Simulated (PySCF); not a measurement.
C₄H₁₂Si (SMILES C[Si](C)(C)C)

Input

```
{"job": {"xc": "PBE", "basis": {"default": "pcJ-1", "Si": "us-pcJ-1"}, "rel": "so", "kind": "hnmr"}, "charge": 0, "multiplicity": 1}
C     -0.714901    -0.887107    -1.500911
Si    -0.002132     0.000242     0.000954
C      0.283245     1.814818    -0.420291
C     -1.209235    -0.128727     1.441804
C      1.636680    -0.796252     0.481509
H     -1.673906    -0.442947    -1.811461
H     -0.890303    -1.953260    -1.285280
H     -0.024002    -0.827997    -2.357269
H      0.699164     2.364066     0.439312
H     -0.658314     2.307274    -0.711795
H      0.989724     1.919225    -1.259404
H     -2.179362     0.329657     1.191324
H     -1.395322    -1.180289     1.713161
H     -0.817590     0.383590     2.335218
H      1.504773    -1.860489     0.734374
H      2.366016    -0.735022    -0.342152
H      2.078485    -0.295802     1.358127
```

Command:

```sh
OMP_NUM_THREADS=1 python heavy_run.py task.json out
```

Geometry: PBE0-D3(BJ)/def2-SVP.

All numbers below come from PBE/pcJ-1 Si:us-pcJ-1, SCF density, gas phase, X2C in PySCF.

> What will maps of the electron density and electron localisation function show?

C–Si (1.88 Å): ρ is about 0.93 e/Å³ halfway; the ELF peaks at about 0.95 between the atoms; a covalent bond.
C–H (1.10 Å): the density is about 1.9 e/Å³ at the midpoint; the ELF climbs to about 1 towards the hydrogen, as it does in any bond to H: an ordinary covalent bond to hydrogen.

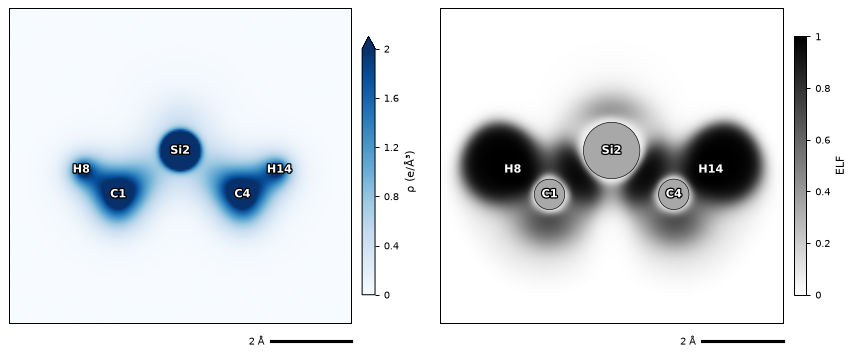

Computed electron density and electron localisation function on the plane of atoms Si2, C1 and H8, in this order. Grey discs cover the atomic cores in the ELF map. 

The PBE/pcJ-1 Si:us-pcJ-1 NMR shielding run behind this (17 atoms in its input) took 48 s of wall time on one thread of Intel Xeon 6975P-C, with a peak memory of 1.4 GiB. The host was shared with other jobs.
